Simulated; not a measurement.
# Run report: CH4AlF, molecular dynamics (part 1 of 4)

System: CH4AlF.
Method: RHF/def2-SVP.

It belongs to a series of runs on one base structure; here: dynamics from the highest image of the converged band. Figures and captions count atoms from 1; the log counts them from 0 in places.

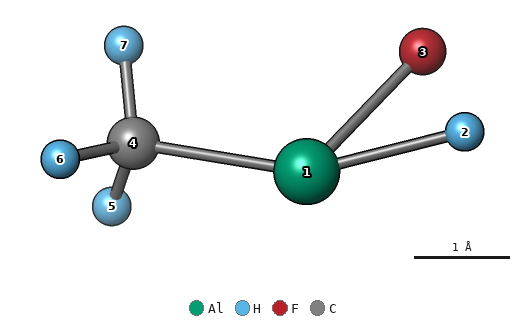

Fig. 1: The structure as given in the input (ball-and-stick view, seen at a tilt; atoms are numbered from 1 in the order of the input). Sticks mark near contacts.

Summary:

- outcome: finished
- mean temperature over the second half: 3246 K
- trajectory: 200 steps, 100 fs
- ensemble: nve
- temperature in the input: 300.0 K
- time step: 0.5 fs
- potential energy (last step): −10377.8239 eV
- mean-field energy (last step): −10377.8239 eV
- largest force (length of the vector) (last step): 2.634 eV/Å
- hardware: 1 thread of Arm Neoverse V1, 24 GiB of memory available, shared host
- wall time: 2.1 min
- peak memory: 0.1 GiB

Remarks:

So short a trajectory is not equilibrated.

The input:
```yaml
crystal:
  periodic: [false, false, false]
  atoms:
    - { symbol: Al, position_ang: [-0.304649, 0.166098, 0.56154] }
    - { symbol: H, position_ang: [1.304613, 0.067517, 1.150242] }
    - { symbol: F, position_ang: [1.442238, -0.20407, -0.017847] }
    - { symbol: C, position_ang: [-1.621197, 0.021727, -0.894648] }
    - { symbol: H, position_ang: [-2.137588, -0.944488, -0.867778] }
    - { symbol: H, position_ang: [-2.391257, 0.797535, -0.853344] }
    - { symbol: H, position_ang: [-1.11576, 0.09568, -1.862964] }
basis:
  gaussian: { orbitals: def2-SVP }
hamiltonian:
  xc: hf
md:
  timestep: 0.5
  n_steps: 200
  ensemble: nve
  temperature: 300.0
  initial_velocities: maxwell_boltzmann
  seed: 9488
```

Launched with:
```bash
dft run input.yaml --threads 1 --pin off --max-ram 2048MiB --backend cpu --events-out ev --progress --plain --runs-dir out
```

Log:
```
Engine: dft, aarch64-unknown-linux-gnu
Functional definition: HF
  exchange = exact_x
  correlation = 0
694 factors; integrals over basis functions are off by at most 4.0e-4 eV
mean field evaluation 1: about -10372.6359 eV, gradient 3.3e1 eV
mean field evaluation 2: about -10372.6376 eV, gradient 3.3e1 eV
mean field evaluation 4: about -10375.2359 eV, gradient 2.9e0 eV
mean field evaluation 8: about -10375.2765 eV, gradient 5.8e-2 eV
mean field -10375.27655492 eV, -381.2843807784 hartree, gradient 5.6e-5 eV, S^2 0.000000; 0 other end points of the search recorded, 0 dependent functions left out
the calculation of the forces begins
reference -10375.27655492 eV, -381.2843807784 hartree; 16, 16 occupied and 50, 50 virtual orbitals, 694 factors
md step     0: t =     0.00 fs  T =   300.0 K  F+E_penalty+E_count = -10375.27655492 eV  E_kin = 0.193890 eV  conserved = -10375.08266493 eV  (26 SCF iters)
these checks for a lower state are left out or cut short: starts, cluster_reference, orbital_swaps, neighbouring_geometries, increment
694 factors; integrals over basis functions are off by at most 4.0e-4 eV
mean field -10375.26894967 eV, -381.2841012904 hartree, gradient 2.0e-5 eV, S^2 0.000000; 0 other end points of the search recorded, 0 dependent functions left out
the calculation of the forces begins
reference -10375.26894967 eV, -381.2841012904 hartree; 16, 16 occupied and 50, 50 virtual orbitals, 694 factors
md step     1: t =     0.50 fs  T =   288.4 K  F+E_penalty+E_count = -10375.26894967 eV  E_kin = 0.186408 eV  conserved = -10375.08254210 eV  (24 SCF iters)
[... from here on the SCF iterations and repeated set-up lines of each step are left out, up to the last step ...]
md step     2: t =     1.00 fs  T =   258.0 K  F+E_penalty+E_count = -10375.24886216 eV  E_kin = 0.166773 eV  conserved = -10375.08208867 eV  (24 SCF iters)
md step     3: t =     1.50 fs  T =   219.7 K  F+E_penalty+E_count = -10375.22343294 eV  E_kin = 0.141968 eV  conserved = -10375.08146531 eV  (25 SCF iters)
md step     4: t =     2.00 fs  T =   187.6 K  F+E_penalty+E_count = -10375.20222684 eV  E_kin = 0.121247 eV  conserved = -10375.08097969 eV  (25 SCF iters)
md step     5: t =     2.50 fs  T =   172.9 K  F+E_penalty+E_count = -10375.19261937 eV  E_kin = 0.111721 eV  conserved = -10375.08089841 eV  (25 SCF iters)
md step     6: t =     3.00 fs  T =   177.4 K  F+E_penalty+E_count = -10375.19587587 eV  E_kin = 0.114633 eV  conserved = -10375.08124306 eV  (25 SCF iters)
md step     7: t =     3.50 fs  T =   193.5 K  F+E_penalty+E_count = -10375.20681086 eV  E_kin = 0.125032 eV  conserved = -10375.08177842 eV  (25 SCF iters)
md step     8: t =     4.00 fs  T =   208.9 K  F+E_penalty+E_count = -10375.21720833 eV  E_kin = 0.135005 eV  conserved = -10375.08220332 eV  (25 SCF iters)
md step     9: t =     4.50 fs  T =   213.5 K  F+E_penalty+E_count = -10375.22032180 eV  E_kin = 0.137978 eV  conserved = -10375.08234418 eV  (24 SCF iters)
md step    10: t =     5.00 fs  T =   203.3 K  F+E_penalty+E_count = -10375.21362214 eV  E_kin = 0.131420 eV  conserved = -10375.08220212 eV  (24 SCF iters)
md step    11: t =     5.50 fs  T =   181.2 K  F+E_penalty+E_count = -10375.19896493 eV  E_kin = 0.117082 eV  conserved = -10375.08188336 eV  (24 SCF iters)
md step    12: t =     6.00 fs  T =   154.1 K  F+E_penalty+E_count = -10375.18108218 eV  E_kin = 0.099568 eV  conserved = -10375.08151373 eV  (25 SCF iters)
md step    13: t =     6.50 fs  T =   130.7 K  F+E_penalty+E_count = -10375.16565472 eV  E_kin = 0.084463 eV  conserved = -10375.08119168 eV  (25 SCF iters)
md step    14: t =     7.00 fs  T =   118.7 K  F+E_penalty+E_count = -10375.15772572 eV  E_kin = 0.076747 eV  conserved = -10375.08097852 eV  (25 SCF iters)
md step    15: t =     7.50 fs  T =   123.4 K  F+E_penalty+E_count = -10375.16066836 eV  E_kin = 0.079763 eV  conserved = -10375.08090520 eV  (24 SCF iters)
md step    16: t =     8.00 fs  T =   146.5 K  F+E_penalty+E_count = -10375.17564900 eV  E_kin = 0.094669 eV  conserved = -10375.08097977 eV  (23 SCF iters)
md step    17: t =     8.50 fs  T =   186.1 K  F+E_penalty+E_count = -10375.20149356 eV  E_kin = 0.120305 eV  conserved = -10375.08118840 eV  (24 SCF iters)
md step    18: t =     9.00 fs  T =   237.4 K  F+E_penalty+E_count = -10375.23494801 eV  E_kin = 0.153460 eV  conserved = -10375.08148846 eV  (24 SCF iters)
md step    19: t =     9.50 fs  T =   293.4 K  F+E_penalty+E_count = -10375.27143218 eV  E_kin = 0.189636 eV  conserved = -10375.08179661 eV  (23 SCF iters)
md step    20: t =    10.00 fs  T =   347.3 K  F+E_penalty+E_count = -10375.30644349 eV  E_kin = 0.224461 eV  conserved = -10375.08198222 eV  (24 SCF iters)
md step    21: t =    10.50 fs  T =   395.7 K  F+E_penalty+E_count = -10375.33765660 eV  E_kin = 0.255769 eV  conserved = -10375.08188748 eV  (27 SCF iters)
md step    22: t =    11.00 fs  T =   442.4 K  F+E_penalty+E_count = -10375.36733367 eV  E_kin = 0.285934 eV  conserved = -10375.08139928 eV  (23 SCF iters)
md step    23: t =    11.50 fs  T =   500.3 K  F+E_penalty+E_count = -10375.40391045 eV  E_kin = 0.323346 eV  conserved = -10375.08056406 eV  (23 SCF iters)
md step    24: t =    12.00 fs  T =   590.2 K  F+E_penalty+E_count = -10375.46109179 eV  E_kin = 0.381432 eV  conserved = -10375.07965980 eV  (24 SCF iters)
md step    25: t =    12.50 fs  T =   734.1 K  F+E_penalty+E_count = -10375.55355962 eV  E_kin = 0.474461 eV  conserved = -10375.07909880 eV  (23 SCF iters)
md step    26: t =    13.00 fs  T =   946.5 K  F+E_penalty+E_count = -10375.69086502 eV  E_kin = 0.611701 eV  conserved = -10375.07916405 eV  (23 SCF iters)
md step    27: t =    13.50 fs  T =  1227.8 K  F+E_penalty+E_count = -10375.87330790 eV  E_kin = 0.793501 eV  conserved = -10375.07980674 eV  (23 SCF iters)
md step    28: t =    14.00 fs  T =  1565.7 K  F+E_penalty+E_count = -10376.09263696 eV  E_kin = 1.011922 eV  conserved = -10375.08071453 eV  (23 SCF iters)
md step    29: t =    14.50 fs  T =  1941.9 K  F+E_penalty+E_count = -10376.33660160 eV  E_kin = 1.255042 eV  conserved = -10375.08155981 eV  (23 SCF iters)
md step    30: t =    15.00 fs  T =  2338.9 K  F+E_penalty+E_count = -10376.59381280 eV  E_kin = 1.511635 eV  conserved = -10375.08217830 eV  (23 SCF iters)
md step    31: t =    15.50 fs  T =  2744.4 K  F+E_penalty+E_count = -10376.85626245 eV  E_kin = 1.773685 eV  conserved = -10375.08257725 eV  (22 SCF iters)
md step    32: t =    16.00 fs  T =  3150.9 K  F+E_penalty+E_count = -10377.11925862 eV  E_kin = 2.036400 eV  conserved = -10375.08285838 eV  (22 SCF iters)
md step    33: t =    16.50 fs  T =  3553.7 K  F+E_penalty+E_count = -10377.37990507 eV  E_kin = 2.296765 eV  conserved = -10375.08314000 eV  (22 SCF iters)
md step    34: t =    17.00 fs  T =  3948.3 K  F+E_penalty+E_count = -10377.63531088 eV  E_kin = 2.551804 eV  conserved = -10375.08350684 eV  (22 SCF iters)
md step    35: t =    17.50 fs  T =  4328.2 K  F+E_penalty+E_count = -10377.88128199 eV  E_kin = 2.797295 eV  conserved = -10375.08398728 eV  (22 SCF iters)
md step    36: t =    18.00 fs  T =  4684.0 K  F+E_penalty+E_count = -10378.11181095 eV  E_kin = 3.027253 eV  conserved = -10375.08455761 eV  (22 SCF iters)
md step    37: t =    18.50 fs  T =  5004.1 K  F+E_penalty+E_count = -10378.31931353 eV  E_kin = 3.234149 eV  conserved = -10375.08516457 eV  (22 SCF iters)
md step    38: t =    19.00 fs  T =  5275.6 K  F+E_penalty+E_count = -10378.49534622 eV  E_kin = 3.409602 eV  conserved = -10375.08574388 eV  (22 SCF iters)
md step    39: t =    19.50 fs  T =  5485.6 K  F+E_penalty+E_count = -10378.63158331 eV  E_kin = 3.545361 eV  conserved = -10375.08622246 eV  (22 SCF iters)
md step    40: t =    20.00 fs  T =  5623.6 K  F+E_penalty+E_count = -10378.72102367 eV  E_kin = 3.634516 eV  conserved = -10375.08650729 eV  (22 SCF iters)
md step    41: t =    20.50 fs  T =  5683.2 K  F+E_penalty+E_count = -10378.75951955 eV  E_kin = 3.673027 eV  conserved = -10375.08649295 eV  (22 SCF iters)
md step    42: t =    21.00 fs  T =  5665.2 K  F+E_penalty+E_count = -10378.74750286 eV  E_kin = 3.661413 eV  conserved = -10375.08608972 eV  (22 SCF iters)
md step    43: t =    21.50 fs  T =  5579.4 K  F+E_penalty+E_count = -10378.69130289 eV  E_kin = 3.605994 eV  conserved = -10375.08530925 eV  (22 SCF iters)
md step    44: t =    22.00 fs  T =  5444.0 K  F+E_penalty+E_count = -10378.60281129 eV  E_kin = 3.518466 eV  conserved = -10375.08434562 eV  (22 SCF iters)
md step    45: t =    22.50 fs  T =  5280.7 K  F+E_penalty+E_count = -10378.49643213 eV  E_kin = 3.412891 eV  conserved = -10375.08354143 eV  (22 SCF iters)
md step    46: t =    23.00 fs  T =  5107.1 K  F+E_penalty+E_count = -10378.38393826 eV  E_kin = 3.300748 eV  conserved = -10375.08319049 eV  (25 SCF iters)
md step    47: t =    23.50 fs  T =  4930.8 K  F+E_penalty+E_count = -10378.27012896 eV  E_kin = 3.186806 eV  conserved = -10375.08332258 eV  (22 SCF iters)
md step    48: t =    24.00 fs  T =  4748.1 K  F+E_penalty+E_count = -10378.15239854 eV  E_kin = 3.068714 eV  conserved = -10375.08368458 eV  (22 SCF iters)
md step    49: t =    24.50 fs  T =  4549.8 K  F+E_penalty+E_count = -10378.02447203 eV  E_kin = 2.940526 eV  conserved = -10375.08394591 eV  (22 SCF iters)
md step    50: t =    25.00 fs  T =  4328.5 K  F+E_penalty+E_count = -10377.88139431 eV  E_kin = 2.797481 eV  conserved = -10375.08391319 eV  (22 SCF iters)
md step    51: t =    25.50 fs  T =  4083.3 K  F+E_penalty+E_count = -10377.72262632 eV  E_kin = 2.639042 eV  conserved = -10375.08358474 eV  (22 SCF iters)
md step    52: t =    26.00 fs  T =  3820.6 K  F+E_penalty+E_count = -10377.55229645 eV  E_kin = 2.469221 eV  conserved = -10375.08307500 eV  (22 SCF iters)
md step    53: t =    26.50 fs  T =  3551.1 K  F+E_penalty+E_count = -10377.37759111 eV  E_kin = 2.295071 eV  conserved = -10375.08251965 eV  (22 SCF iters)
md step    54: t =    27.00 fs  T =  3287.4 K  F+E_penalty+E_count = -10377.20668099 eV  E_kin = 2.124658 eV  conserved = -10375.08202310 eV  (23 SCF iters)
md step    55: t =    27.50 fs  T =  3041.0 K  F+E_penalty+E_count = -10377.04703873 eV  E_kin = 1.965392 eV  conserved = -10375.08164641 eV  (23 SCF iters)
md step    56: t =    28.00 fs  T =  2820.6 K  F+E_penalty+E_count = -10376.90439452 eV  E_kin = 1.822979 eV  conserved = -10375.08141579 eV  (23 SCF iters)
md step    57: t =    28.50 fs  T =  2631.8 K  F+E_penalty+E_count = -10376.78224829 eV  E_kin = 1.700914 eV  conserved = -10375.08133454 eV  (23 SCF iters)
md step    58: t =    29.00 fs  T =  2476.2 K  F+E_penalty+E_count = -10376.68177898 eV  E_kin = 1.600388 eV  conserved = -10375.08139090 eV  (23 SCF iters)
md step    59: t =    29.50 fs  T =  2352.6 K  F+E_penalty+E_count = -10376.60203494 eV  E_kin = 1.520475 eV  conserved = -10375.08155954 eV  (23 SCF iters)
md step    60: t =    30.00 fs  T =  2256.8 K  F+E_penalty+E_count = -10376.54037566 eV  E_kin = 1.458579 eV  conserved = -10375.08179715 eV  (23 SCF iters)
md step    61: t =    30.50 fs  T =  2183.5 K  F+E_penalty+E_count = -10376.49321891 eV  E_kin = 1.411184 eV  conserved = -10375.08203496 eV  (23 SCF iters)
md step    62: t =    31.00 fs  T =  2127.5 K  F+E_penalty+E_count = -10376.45717390 eV  E_kin = 1.374995 eV  conserved = -10375.08217931 eV  (23 SCF iters)
md step    63: t =    31.50 fs  T =  2086.3 K  F+E_penalty+E_count = -10376.43050653 eV  E_kin = 1.348371 eV  conserved = -10375.08213590 eV  (23 SCF iters)
md step    64: t =    32.00 fs  T =  2062.0 K  F+E_penalty+E_count = -10376.41451740 eV  E_kin = 1.332649 eV  conserved = -10375.08186889 eV  (23 SCF iters)
md step    65: t =    32.50 fs  T =  2061.7 K  F+E_penalty+E_count = -10376.41393969 eV  E_kin = 1.332470 eV  conserved = -10375.08146996 eV  (23 SCF iters)
md step    66: t =    33.00 fs  T =  2095.4 K  F+E_penalty+E_count = -10376.43539876 eV  E_kin = 1.354231 eV  conserved = -10375.08116739 eV  (23 SCF iters)
md step    67: t =    33.50 fs  T =  2170.4 K  F+E_penalty+E_count = -10376.48392250 eV  E_kin = 1.402707 eV  conserved = -10375.08121550 eV  (23 SCF iters)
md step    68: t =    34.00 fs  T =  2286.0 K  F+E_penalty+E_count = -10376.55918896 eV  E_kin = 1.477469 eV  conserved = -10375.08172038 eV  (23 SCF iters)
md step    69: t =    34.50 fs  T =  2431.4 K  F+E_penalty+E_count = -10376.65400489 eV  E_kin = 1.571437 eV  conserved = -10375.08256806 eV  (26 SCF iters)
md step    70: t =    35.00 fs  T =  2587.8 K  F+E_penalty+E_count = -10376.75604222 eV  E_kin = 1.672510 eV  conserved = -10375.08353271 eV  (24 SCF iters)
md step    71: t =    35.50 fs  T =  2733.8 K  F+E_penalty+E_count = -10376.85130609 eV  E_kin = 1.766851 eV  conserved = -10375.08445552 eV  (23 SCF iters)
md step    72: t =    36.00 fs  T =  2849.2 K  F+E_penalty+E_count = -10376.92677675 eV  E_kin = 1.841448 eV  conserved = -10375.08532864 eV  (23 SCF iters)
md step    73: t =    36.50 fs  T =  2916.2 K  F+E_penalty+E_count = -10376.97095867 eV  E_kin = 1.884724 eV  conserved = -10375.08623439 eV  (24 SCF iters)
md step    74: t =    37.00 fs  T =  2918.1 K  F+E_penalty+E_count = -10376.97316520 eV  E_kin = 1.885977 eV  conserved = -10375.08718836 eV  (24 SCF iters)
md step    75: t =    37.50 fs  T =  2840.5 K  F+E_penalty+E_count = -10376.92379780 eV  E_kin = 1.835843 eV  conserved = -10375.08795431 eV  (24 SCF iters)
md step    76: t =    38.00 fs  T =  2677.2 K  F+E_penalty+E_count = -10376.81822632 eV  E_kin = 1.730306 eV  conserved = -10375.08792076 eV  (24 SCF iters)
md step    77: t =    38.50 fs  T =  2443.9 K  F+E_penalty+E_count = -10376.66572388 eV  E_kin = 1.579490 eV  conserved = -10375.08623392 eV  (23 SCF iters)
md step    78: t =    39.00 fs  T =  2194.8 K  F+E_penalty+E_count = -10376.50093662 eV  E_kin = 1.418513 eV  conserved = -10375.08242314 eV  (23 SCF iters)
md step    79: t =    39.50 fs  T =  2028.2 K  F+E_penalty+E_count = -10376.38829928 eV  E_kin = 1.310833 eV  conserved = -10375.07746616 eV  (25 SCF iters)
md step    80: t =    40.00 fs  T =  2059.0 K  F+E_penalty+E_count = -10376.40496767 eV  E_kin = 1.330762 eV  conserved = -10375.07420556 eV  (25 SCF iters)
md step    81: t =    40.50 fs  T =  2357.3 K  F+E_penalty+E_count = -10376.59905182 eV  E_kin = 1.523537 eV  conserved = -10375.07551494 eV  (24 SCF iters)
md step    82: t =    41.00 fs  T =  2891.8 K  F+E_penalty+E_count = -10376.95025444 eV  E_kin = 1.868972 eV  conserved = -10375.08128237 eV  (24 SCF iters)
md step    83: t =    41.50 fs  T =  3534.3 K  F+E_penalty+E_count = -10377.37246904 eV  E_kin = 2.284230 eV  conserved = -10375.08823866 eV  (24 SCF iters)
md step    84: t =    42.00 fs  T =  4126.1 K  F+E_penalty+E_count = -10377.75971543 eV  E_kin = 2.666712 eV  conserved = -10375.09300298 eV  (23 SCF iters)
md step    85: t =    42.50 fs  T =  4550.0 K  F+E_penalty+E_count = -10378.03500118 eV  E_kin = 2.940676 eV  conserved = -10375.09432486 eV  (23 SCF iters)
md step    86: t =    43.00 fs  T =  4761.6 K  F+E_penalty+E_count = -10378.17032115 eV  E_kin = 3.077409 eV  conserved = -10375.09291206 eV  (23 SCF iters)
md step    87: t =    43.50 fs  T =  4777.9 K  F+E_penalty+E_count = -10378.17823083 eV  E_kin = 3.087965 eV  conserved = -10375.09026602 eV  (22 SCF iters)
md step    88: t =    44.00 fs  T =  4646.9 K  F+E_penalty+E_count = -10378.09096641 eV  E_kin = 3.003265 eV  conserved = -10375.08770160 eV  (22 SCF iters)
md step    89: t =    44.50 fs  T =  4418.3 K  F+E_penalty+E_count = -10377.94143141 eV  E_kin = 2.855561 eV  conserved = -10375.08587022 eV  (22 SCF iters)
md step    90: t =    45.00 fs  T =  4129.0 K  F+E_penalty+E_count = -10377.75332490 eV  E_kin = 2.668563 eV  conserved = -10375.08476176 eV  (22 SCF iters)
md step    91: t =    45.50 fs  T =  3801.2 K  F+E_penalty+E_count = -10377.54074793 eV  E_kin = 2.456723 eV  conserved = -10375.08402538 eV  (22 SCF iters)
md step    92: t =    46.00 fs  T =  3449.8 K  F+E_penalty+E_count = -10377.31292796 eV  E_kin = 2.229594 eV  conserved = -10375.08333347 eV  (28 SCF iters)
md step    93: t =    46.50 fs  T =  3088.8 K  F+E_penalty+E_count = -10377.07887595 eV  E_kin = 1.996316 eV  conserved = -10375.08255951 eV  (22 SCF iters)
md step    94: t =    47.00 fs  T =  2734.8 K  F+E_penalty+E_count = -10376.84924233 eV  E_kin = 1.767487 eV  conserved = -10375.08175559 eV  (22 SCF iters)
md step    95: t =    47.50 fs  T =  2405.2 K  F+E_penalty+E_count = -10376.63552677 eV  E_kin = 1.554481 eV  conserved = -10375.08104528 eV  (22 SCF iters)
md step    96: t =    48.00 fs  T =  2116.0 K  F+E_penalty+E_count = -10376.44812959 eV  E_kin = 1.367592 eV  conserved = -10375.08053719 eV  (23 SCF iters)
md step    97: t =    48.50 fs  T =  1878.8 K  F+E_penalty+E_count = -10376.29456880 eV  E_kin = 1.214283 eV  conserved = -10375.08028543 eV  (23 SCF iters)
md step    98: t =    49.00 fs  T =  1699.3 K  F+E_penalty+E_count = -10376.17851615 eV  E_kin = 1.098228 eV  conserved = -10375.08028834 eV  (23 SCF iters)
md step    99: t =    49.50 fs  T =  1577.0 K  F+E_penalty+E_count = -10376.09973145 eV  E_kin = 1.019228 eV  conserved = -10375.08050303 eV  (23 SCF iters)
md step   100: t =    50.00 fs  T =  1506.8 K  F+E_penalty+E_count = -10376.05469664 eV  E_kin = 0.973836 eV  conserved = -10375.08086056 eV  (23 SCF iters)
md step   101: t =    50.50 fs  T =  1479.9 K  F+E_penalty+E_count = -10376.03772347 eV  E_kin = 0.956452 eV  conserved = -10375.08127118 eV  (23 SCF iters)
md step   102: t =    51.00 fs  T =  1486.6 K  F+E_penalty+E_count = -10376.04243698 eV  E_kin = 0.960817 eV  conserved = -10375.08161967 eV  (23 SCF iters)
md step   103: t =    51.50 fs  T =  1519.2 K  F+E_penalty+E_count = -10376.06364880 eV  E_kin = 0.981880 eV  conserved = -10375.08176904 eV  (23 SCF iters)
md step   104: t =    52.00 fs  T =  1575.0 K  F+E_penalty+E_count = -10376.09948928 eV  E_kin = 1.017890 eV  conserved = -10375.08159901 eV  (23 SCF iters)
md step   105: t =    52.50 fs  T =  1658.7 K  F+E_penalty+E_count = -10376.15313493 eV  E_kin = 1.072040 eV  conserved = -10375.08109454 eV  (23 SCF iters)
md step   106: t =    53.00 fs  T =  1783.0 K  F+E_penalty+E_count = -10376.23280571 eV  E_kin = 1.152369 eV  conserved = -10375.08043658 eV  (23 SCF iters)
```
